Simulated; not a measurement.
# SiNH4O2: a changed input and its effect

System: SiNH4O2, multiplicity 2, SMILES N[Si](O)O.
Method of the first run: UKS SPW92/def2-TZVPP.

The geometry comes from this level: PBE0-D4/def2-TZVP. Text and figures count atoms from 1; the logs count them from 0 in places.

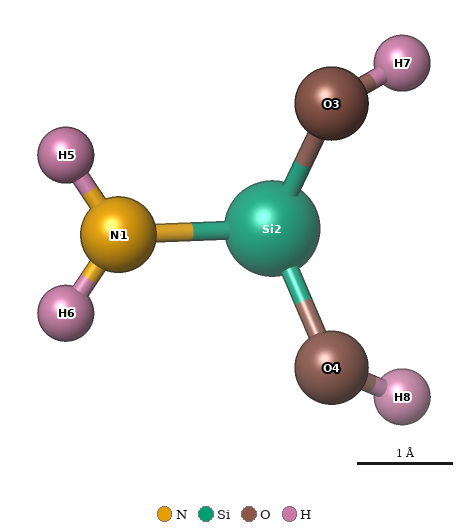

The structure (ball-and-stick view, seen on its broad side; atoms are numbered from 1 in the order of the input).

## Input, the first run
```yaml
crystal:
  periodic: [false, false, false]
  atoms:
    - {symbol: N, position_ang: [-0.497988, 1.267000, 0.129325]}
    - {symbol: Si, position_ang: [0.096003, -0.243642, -0.376010]}
    - {symbol: O, position_ang: [1.641629, -0.288271, 0.202587]}
    - {symbol: O, position_ang: [-0.956478, -1.334688, 0.277860]}
    - {symbol: H, position_ang: [0.071205, 2.094005, 0.065112]}
    - {symbol: H, position_ang: [-1.483642, 1.467442, 0.110502]}
    - {symbol: H, position_ang: [2.250895, -0.848017, -0.280890]}
    - {symbol: H, position_ang: [-1.029424, -2.171030, -0.184186]}
basis:
  gaussian: {orbitals: def2-TZVPP}
magnetization: {spin_polarized: true, initial_magnetization: 1}
hamiltonian: {xc: lda}
output: {orbitals: {seedname: orbitals}}
```

Hardware: 4 CPU threads, shared host.

## Output (the first run)
```
Functional definition: SPW92
  exchange = slater_x
  correlation = pw_c
981 factors; their error is unknown
mean field evaluation 1: about -13438.7749 eV, gradient 7.7e1 eV
mean field evaluation 2: about -13353.3960 eV, gradient 1.5e2 eV
mean field evaluation 4: about -13458.6460 eV, gradient 5.7e0 eV
mean field evaluation 8: about -13458.8064 eV, gradient 1.2e-1 eV
mean field evaluation 16: about -13458.7871 eV, gradient 2.4e-4 eV
mean field -13458.78707914 eV, -494.6013024648 hartree, gradient 4.1e-5 eV, S^2 0.751036; 0 other end points of the search recorded, 0 dependent functions left out
reference -13458.78711355 eV, -494.6013037293 hartree; 21, 20 occupied and 170, 171 virtual orbitals, 981 factors
Total energy: -13458.78711355 eV, -494.6013037293 hartree
```

For the second run the input was changed thus:
```diff
-hamiltonian: {xc: lda}
+hamiltonian: {xc: hse06, dispersion: d4}
```

How does the second run compare with the first run?

The total energies belong to different models, so their difference says nothing on which is more stable or more accurate. The HOMO goes from −4.10 to −4.92 eV. The LUMO goes from −2.91 to −1.90 eV.

## Output (the second run)
```
Functional definition: HSE06
  parameter a = 0.25
  parameter omega = 0.11/bohr
  exchange = pbe_x - a*pbe_x_sr(omega) + a*exact_x_sr(omega)
  correlation = pbe_c
984 factors; their error is unknown
90 factors; integrals over basis functions are off by at most 3.8e-7 eV
mean field evaluation 1: about -13508.0602 eV, gradient 6.5e1 eV
mean field evaluation 2: about -13478.1043 eV, gradient 1.1e2 eV
mean field evaluation 4: about -13522.0989 eV, gradient 2.2e0 eV
mean field evaluation 8: about -13522.1248 eV, gradient 7.5e-2 eV
mean field evaluation 16: about -13522.1556 eV, gradient 1.2e-4 eV
mean field -13522.15557671 eV, -496.9300517977 hartree, gradient 9.1e-6 eV, S^2 0.752101; 0 other end points of the search recorded, 0 dependent functions left out
reference -13522.15561462 eV, -496.9300531909 hartree; 21, 20 occupied and 170, 171 virtual orbitals, 984 factors
Total energy: -13522.26472982 eV, -496.9340631006 hartree
```

## The two runs side by side

```tsv
quantity	the first run	the second run
outcome	converged	converged
total energy (hartree)	−494.601304	−496.934063
HOMO (eV)	−4.10	−4.92
LUMO (eV)	−2.91	−1.90
⟨S²⟩	0.751	0.752
basis functions	191	191
wall time (shared host)	0.65 s	1.8 s
```
